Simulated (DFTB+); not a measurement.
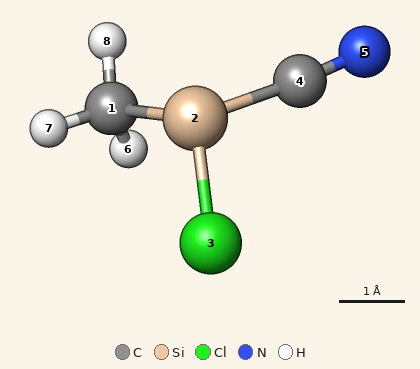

The input geometry (ball-and-stick view, seen at a tilt; atoms are numbered from 1 in the order of the input).

# Geometry relaxation, with input and output: C2H3ClNSi

System: C2H3ClNSi, multiplicity 2.
Method: GFN1-xTB, R-SCC, dispersion built in (DFTB+ 25.1).

The geometry comes from this level: PBE0-D4/def2-TZVP.

**Input (dftb_in.hsd)**
```
Geometry = GenFormat {
  <<< "mol.gen"
}

Driver = GeometryOptimisation {
  Optimiser = Rational {}
  MaxSteps = 200
  Convergence = {
    GradElem = 0.003
  }
  AppendGeometries = Yes
}

Hamiltonian = xTB {
  Method = "GFN1-xTB"
  Charge = 0
  SCCTolerance = 1e-08
  Filling = Fermi {
    Temperature [K] = 300
  }
  SpinPolarisation = Colinear {
    UnpairedElectrons = 1
  }
  SpinConstants = {
    ShellResolvedSpin = No
    C = 0.0
    Si = 0.0
    Cl = 0.0
    N = 0.0
    H = 0.0
  }
}

Analysis = {
  PrintForces = Yes
}

Options = {
  WriteResultsTag = Yes
}

ParserOptions = {
  ParserVersion = 14
}
```

**File mol.gen**
```
8 C
C Si Cl N H
   1  1     -0.710900     -0.544800      0.782600
   2  2      0.598800      0.648200      0.225400
   3  3      2.483200     -0.092800      0.512800
   4  1      0.405700      0.989300     -1.574400
   5  4      0.241700      1.298400     -2.674300
   6  5     -0.600600     -1.491500      0.246800
   7  5     -0.626000     -0.731800      1.854000
   8  5     -1.699700     -0.132000      0.571400
```

Hardware: 1 thread of Intel Xeon (Sapphire Rapids), 192 GiB of memory available, shared host.

Run as:
```bash
dftb+ > output.log
```

**What the program printed**
```
|  DFTB+ development version (commit: a23bfb2)

Reading input file 'dftb_in.hsd'
Parser version: 14

--------------------------------------------------------------------------------

Processed input in HSD format written to 'dftb_pin.hsd'

Starting initialization...
--------------------------------------------------------------------------------
OpenMP threads:              1
Chosen random seed:          89124927
Current stacksize:           unlimited
Mode:                        Geometry optimisation relaxation
Self consistent charges:     Yes
SCC-tolerance:                 0.100000E-07
Max. scc iterations:                    100
Shell resolved Hubbard:      Yes
Spin polarisation:           Yes
Nr. of up electrons:            14.000000
Nr. of down electrons:          13.000000
Periodic boundaries:         No
Electronic solver:           Relatively robust
Mixer:                       Broyden mixer
Mixing parameter:                  0.200000
Nr. of chrg. vec. in memory:            100
Max. SCC-cycles:                        100
Max. nr. of geometry steps:             200
tblite library version:      0.3.0
-> parametrization:          GFN1-xTB
-> repulsion:                Yes
-> dispersion:               Yes
-> halogen bonding:          Yes
-> electrostatics:           Yes
   -> isotropic:             Yes
   -> anisotropic:           No
   -> third-order:           Yes
Electronic temperature:              0.950045E-03 H      0.258520E-01 eV
Initial charges:             Set automatically (system chrg:   0.000E+00)
Included shells:             C:  s, p
                            Si:  s, p, d
                            Cl:  s, p, d
                             N:  s, p
                             H:  s, s2
Spin coupling constants:     C   1(s)-1(s):   0.000000E+00
                             C   1(s)-2(p):   0.000000E+00
                             C   2(p)-1(s):   0.000000E+00
                             C   2(p)-2(p):   0.000000E+00
                             Si  1(s)-1(s):   0.000000E+00
                             Si  1(s)-2(p):   0.000000E+00
                             Si  1(s)-3(d):   0.000000E+00
                             Si  2(p)-1(s):   0.000000E+00
                             Si  2(p)-2(p):   0.000000E+00
                             Si  2(p)-3(d):   0.000000E+00
                             Si  3(d)-1(s):   0.000000E+00
                             Si  3(d)-2(p):   0.000000E+00
                             Si  3(d)-3(d):   0.000000E+00
                             Cl  1(s)-1(s):   0.000000E+00
                             Cl  1(s)-2(p):   0.000000E+00
                             Cl  1(s)-3(d):   0.000000E+00
                             Cl  2(p)-1(s):   0.000000E+00
                             Cl  2(p)-2(p):   0.000000E+00
                             Cl  2(p)-3(d):   0.000000E+00
                             Cl  3(d)-1(s):   0.000000E+00
                             Cl  3(d)-2(p):   0.000000E+00
                             Cl  3(d)-3(d):   0.000000E+00
                             N   1(s)-1(s):   0.000000E+00
                             N   1(s)-2(p):   0.000000E+00
                             N   2(p)-1(s):   0.000000E+00
                             N   2(p)-2(p):   0.000000E+00
                             H   1(s)-1(s):   0.000000E+00
                             H   1(s)-2(s):   0.000000E+00
                             H   2(s)-1(s):   0.000000E+00
                             H   2(s)-2(s):   0.000000E+00
Extra options:
                             Mulliken analysis
                             Force calculation
Force type                   original

--------------------------------------------------------------------------------

***  Geometry step: 0

 iSCC Total electronic   Diff electronic      SCC error
    1   -0.15161090E+02    0.00000000E+00    0.66139274E+00
    2   -0.13938733E+02   -0.15161090E+02    0.17216644E+01
    3   -0.15264723E+02    0.12223568E+01    0.19336573E+00
    4   -0.15276499E+02   -0.13259901E+01    0.69189826E-01
    5   -0.15277644E+02   -0.11776169E-01    0.38902489E-01
    6   -0.15277488E+02   -0.11449139E-02    0.10821480E-01
    7   -0.15277653E+02    0.15670863E-03    0.28110889E-02
    8   -0.15277655E+02   -0.16580217E-03    0.46841141E-03
    9   -0.15277655E+02   -0.12163720E-05    0.34878518E-03
   10   -0.15277655E+02   -0.72537340E-07    0.66813197E-04
   11   -0.15277655E+02   -0.60969725E-07    0.23501326E-04
   12   -0.15277655E+02   -0.16396111E-08    0.69867859E-05
   13   -0.15277655E+02   -0.15746160E-09    0.34837268E-05
   14   -0.15277655E+02   -0.36468606E-11    0.10222672E-05
   15   -0.15277655E+02   -0.49631410E-11    0.16329086E-06
   16   -0.15277655E+02   -0.28776981E-12    0.45926618E-08

Total Energy:                      -15.0961613590 H         -410.7875 eV
Extrapolated to 0K:                -15.0961613590 H         -410.7875 eV
Total Mermin free energy:          -15.0961613590 H         -410.7875 eV
Force related energy:              -15.0961613590 H         -410.7875 eV

total energy  -1.5096161E+01 H       energy change -1.5096161E+01 H
gradient norm  4.2970508E-02 H/a0    max. gradient  2.7592710E-02 H/a0
step length    0.0000000E+00 a0      max. step      0.0000000E+00 a0

--------------------------------------------------------------------------------

***  Geometry step: 1

 iSCC Total electronic   Diff electronic      SCC error
    1   -0.15268531E+02    0.00000000E+00    0.97111156E-02
    2   -0.15268553E+02    0.91234229E-02    0.58328021E-02
    3   -0.15268562E+02   -0.21931490E-04    0.30523674E-02
    4   -0.15268562E+02   -0.86815606E-05    0.18044014E-02
    5   -0.15268562E+02   -0.70186159E-07    0.17019239E-03
    6   -0.15268562E+02   -0.21516519E-06    0.54886990E-04
    7   -0.15268562E+02   -0.17634004E-07    0.24268947E-04
    8   -0.15268562E+02   -0.73455020E-09    0.59849384E-05
    9   -0.15268562E+02   -0.12338930E-09    0.30304115E-05
   10   -0.15268562E+02   -0.28599345E-10    0.45129665E-07
   11   -0.15268562E+02   -0.81179508E-12    0.26386508E-07
   12   -0.15268562E+02   -0.53290705E-14    0.10578240E-08

Total Energy:                      -15.0971587699 H         -410.8146 eV
Extrapolated to 0K:                -15.0971587699 H         -410.8146 eV
Total Mermin free energy:          -15.0971587699 H         -410.8146 eV
Force related energy:              -15.0971587699 H         -410.8146 eV

total energy  -1.5097159E+01 H       energy change -9.9741088E-04 H
gradient norm  3.8932586E-02 H/a0    max. gradient  2.4724564E-02 H/a0
step length    4.2891456E-02 a0      max. step      2.7541948E-02 a0

--------------------------------------------------------------------------------

***  Geometry step: 2

 iSCC Total electronic   Diff electronic      SCC error
    1   -0.15273281E+02    0.00000000E+00    0.12421142E-01
    2   -0.15273321E+02   -0.47183095E-02    0.72637477E-02
    3   -0.15273340E+02   -0.40743256E-04    0.21166016E-02
    4   -0.15273341E+02   -0.19093419E-04    0.11125821E-02
    5   -0.15273341E+02   -0.37520282E-06    0.30488248E-03
    6   -0.15273341E+02   -0.21589477E-07    0.12491241E-03
    7   -0.15273341E+02   -0.51871398E-07    0.18886844E-04
    8   -0.15273341E+02   -0.15178898E-08    0.15965356E-04
    9   -0.15273341E+02   -0.15135271E-09    0.55682318E-05
   10   -0.15273341E+02   -0.11159251E-09    0.44105098E-07
   11   -0.15273341E+02   -0.42525983E-11    0.31831639E-07
   12   -0.15273341E+02   -0.17763568E-14    0.28498424E-08

Total Energy:                      -15.0982949619 H         -410.8455 eV
Extrapolated to 0K:                -15.0982949619 H         -410.8455 eV
Total Mermin free energy:          -15.0982949619 H         -410.8455 eV
Force related energy:              -15.0982949619 H         -410.8455 eV

total energy  -1.5098295E+01 H       energy change -1.1361920E-03 H
gradient norm  1.6209211E-02 H/a0    max. gradient  7.4101063E-03 H/a0
step length    6.3633548E-02 a0      max. step      4.7035822E-02 a0

--------------------------------------------------------------------------------

***  Geometry step: 3

 iSCC Total electronic   Diff electronic      SCC error
    1   -0.15273357E+02    0.00000000E+00    0.32571653E-02
    2   -0.15273360E+02   -0.16591032E-04    0.24651298E-02
    3   -0.15273361E+02   -0.22915640E-05    0.11999234E-02
    4   -0.15273361E+02   -0.10492066E-05    0.22467733E-03
    5   -0.15273361E+02   -0.80139090E-07    0.82654513E-04
    6   -0.15273361E+02   -0.72414199E-08    0.29340584E-04
    7   -0.15273361E+02   -0.23711575E-08    0.13224223E-04
    8   -0.15273361E+02   -0.23036151E-09    0.47867328E-05
    9   -0.15273361E+02   -0.32366998E-10    0.95153127E-06
   10   -0.15273361E+02   -0.16040502E-11    0.47077606E-08

Total Energy:                      -15.0986175326 H         -410.8543 eV
Extrapolated to 0K:                -15.0986175326 H         -410.8543 eV
Total Mermin free energy:          -15.0986175326 H         -410.8543 eV
Force related energy:              -15.0986175326 H         -410.8543 eV

total energy  -1.5098618E+01 H       energy change -3.2257070E-04 H
gradient norm  1.3263083E-02 H/a0    max. gradient  6.1176745E-03 H/a0
step length    3.3122599E-02 a0      max. step      1.8750984E-02 a0

--------------------------------------------------------------------------------

***  Geometry step: 4

 iSCC Total electronic   Diff electronic      SCC error
    1   -0.15271008E+02    0.00000000E+00    0.70488834E-02
    2   -0.15271011E+02    0.23525074E-02    0.50667810E-02
    3   -0.15271011E+02   -0.24787042E-05    0.14276400E-02
    4   -0.15271012E+02   -0.39767451E-06    0.31205375E-03
    5   -0.15271012E+02   -0.41531303E-06    0.15329691E-03
    6   -0.15271012E+02   -0.20727857E-07    0.60864557E-04
    7   -0.15271012E+02    0.86369667E-09    0.10394513E-04
    8   -0.15271012E+02   -0.12400623E-08    0.10427405E-05
    9   -0.15271012E+02   -0.51976201E-10    0.13595803E-06
   10   -0.15271012E+02   -0.45297099E-12    0.49654088E-07
   11   -0.15271012E+02   -0.12434498E-13    0.56138931E-08

Total Energy:                      -15.0989687627 H         -410.8638 eV
Extrapolated to 0K:                -15.0989687627 H         -410.8638 eV
Total Mermin free energy:          -15.0989687627 H         -410.8638 eV
Force related energy:              -15.0989687627 H         -410.8638 eV

total energy  -1.5098969E+01 H       energy change -3.5123007E-04 H
gradient norm  1.0137590E-02 H/a0    max. gradient  4.5944284E-03 H/a0
step length    5.4646408E-02 a0      max. step      3.1627774E-02 a0

--------------------------------------------------------------------------------

***  Geometry step: 5

 iSCC Total electronic   Diff electronic      SCC error
    1   -0.15269332E+02    0.00000000E+00    0.36809613E-02
    2   -0.15269334E+02    0.16800471E-02    0.25217530E-02
    3   -0.15269335E+02   -0.23648832E-05    0.98913748E-03
    4   -0.15269335E+02   -0.74657152E-06    0.26564009E-03
    5   -0.15269335E+02   -0.79139589E-07    0.12734151E-03
    6   -0.15269335E+02   -0.16295530E-07    0.51933899E-04
    7   -0.15269335E+02   -0.43523158E-08    0.88460855E-05
    8   -0.15269335E+02   -0.10015988E-09    0.21085002E-05
    9   -0.15269335E+02   -0.31013414E-10    0.11343692E-05
   10   -0.15269335E+02   -0.89261931E-11    0.17366449E-07
   11   -0.15269335E+02   -0.44053650E-12    0.99126427E-08

Total Energy:                      -15.0990771952 H         -410.8668 eV
Extrapolated to 0K:                -15.0990771952 H         -410.8668 eV
Total Mermin free energy:          -15.0990771952 H         -410.8668 eV
Force related energy:              -15.0990771952 H         -410.8668 eV

total energy  -1.5099077E+01 H       energy change -1.0843245E-04 H
gradient norm  6.4213286E-03 H/a0    max. gradient  2.6326881E-03 H/a0
step length    2.5847288E-02 a0      max. step      1.2811546E-02 a0

Geometry converged

--------------------------------------------------------------------------------
--------------------------------------------------------------------------------
Pre-SCC initialisation                 +       0.02 (  7.6%)       0.01 (  5.0%)
SCC                                    +       0.15 ( 75.5%)       0.23 ( 82.2%)
Post-SCC processing                    +       0.03 ( 16.3%)       0.03 ( 11.7%)
--------------------------------------------------------------------------------
Missing                                +       0.00 (  0.7%)       0.00 (  1.1%)
Total                                  =       0.20 (100.0%)       0.28 (100.0%)
--------------------------------------------------------------------------------
```

**Trajectory as extended XYZ (Å, eV, eV/Å), 6 frames, from step=0 to step=5**
```
8
Properties=species:S:1:pos:R:3 step=0 energy=-410.78748
C    -0.7109   -0.5448    0.7826
Si    0.5988    0.6482    0.2254
Cl    2.4832   -0.0928    0.5128
C     0.4057    0.9893   -1.5744
N     0.2417    1.2984   -2.6743
H    -0.6006   -1.4915    0.2468
H    -0.6260   -0.7318    1.8540
H    -1.6997   -0.1320    0.5714
8
Properties=species:S:1:pos:R:3 step=1 energy=-410.81462
C    -0.7152   -0.5479    0.7832
Si    0.6134    0.6564    0.2264
Cl    2.4789   -0.0915    0.5121
C     0.4060    0.9846   -1.5685
N     0.2405    1.3024   -2.6837
H    -0.6025   -1.4933    0.2478
H    -0.6278   -0.7334    1.8543
H    -1.7011   -0.1343    0.5726
8
Properties=species:S:1:pos:R:3 step=2 energy=-410.84554
C    -0.7208   -0.5517    0.7839
Si    0.6383    0.6712    0.2292
Cl    2.4726   -0.0896    0.5112
C     0.4038    0.9808   -1.5770
N     0.2410    1.3049   -2.6826
H    -0.6063   -1.4971    0.2498
H    -0.6317   -0.7369    1.8550
H    -1.7046   -0.1386    0.5749
8
Properties=species:S:1:pos:R:3 step=3 energy=-410.85431
C    -0.7194   -0.5504    0.7833
Si    0.6476    0.6812    0.2311
Cl    2.4735   -0.0905    0.5113
C     0.4026    0.9776   -1.5816
N     0.2410    1.3072   -2.6833
H    -0.6094   -1.5003    0.2513
H    -0.6352   -0.7399    1.8557
H    -1.7086   -0.1420    0.5765
8
Properties=species:S:1:pos:R:3 step=4 energy=-410.86387
C    -0.7145   -0.5455    0.7814
Si    0.6576    0.6979    0.2339
Cl    2.4796   -0.0935    0.5123
C     0.4009    0.9715   -1.5881
N     0.2409    1.3118   -2.6856
H    -0.6153   -1.5048    0.2545
H    -0.6420   -0.7456    1.8560
H    -1.7150   -0.1487    0.5798
8
Properties=species:S:1:pos:R:3 step=5 energy=-410.86682
C    -0.7115   -0.5421    0.7804
Si    0.6586    0.7047    0.2346
Cl    2.4847   -0.0957    0.5131
C     0.4006    0.9685   -1.5905
N     0.2407    1.3143   -2.6871
H    -0.6182   -1.5053    0.2569
H    -0.6457   -0.7484    1.8551
H    -1.7170   -0.1529    0.5819
```

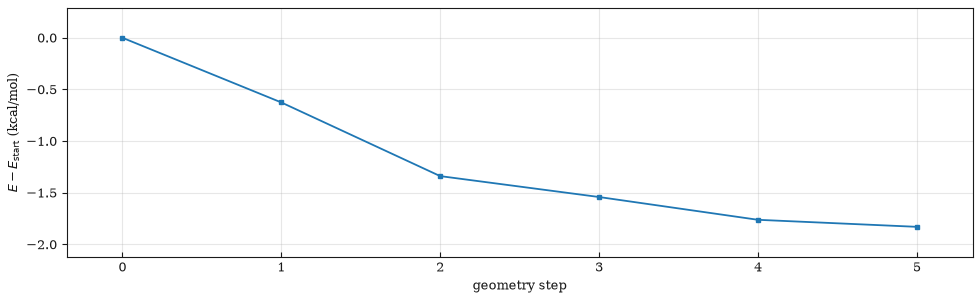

Progress of the relaxation, step by step (steps are counted from 0).

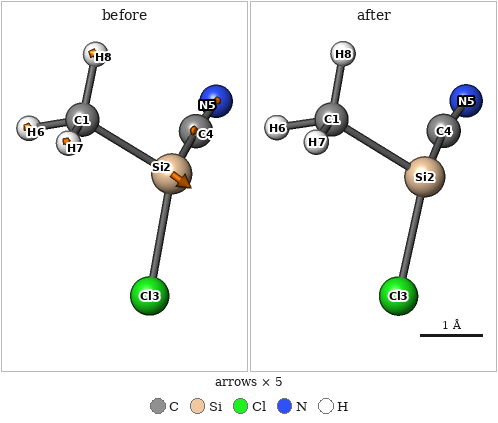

Before (left) and after (right) the relaxation, at one scale (ball-and-stick view, seen at a tilt). The orange arrows give the displacements, magnified 5 times. The atom that moves furthest after the best rigid fit is Si2 (0.083 Å). By element the largest moves are Si 0.083 Å, H 0.029 Å, C 0.027 Å, N 0.020 Å, Cl 0.003 Å. Among the contacts that change: C1–Si2 1.857 → 1.931 Å, Si2–Cl3 2.045 → 2.013 Å, Si2–C4 1.842 → 1.862 Å, C1–H6 1.093 → 1.100 Å. Among the angles that change: C1–Si2–C4 109.8° → 105.7°, Si2–C4–N5 174.6° → 170.8°. After 5 geometry steps the energy has fallen by 1.83 kcal/mol. (Atoms are counted from 1 in the order of the input.)

**Key numbers**

| quantity | value |
| --- | --- |
| outcome | converged |
| Mermin free energy | −15.099077 hartree |
| basis functions | 36 |
| largest force | 0.160 eV/Å |
| dipole moment | 3.99 D |
| peak memory | 0.071 GiB |

Settings noted for this run: gtol. These settings are looser than, or depart from, a standard set-up, so the numbers are not reference values for this system. Further notes kept with the run: no spin polarisation.

Timing: the DFTB+ run behind this (8 atoms in its input) took 0.32 s of wall time on one thread of Intel Xeon Platinum 8488C (Sapphire Rapids). The machine was shared, so the time is rough.
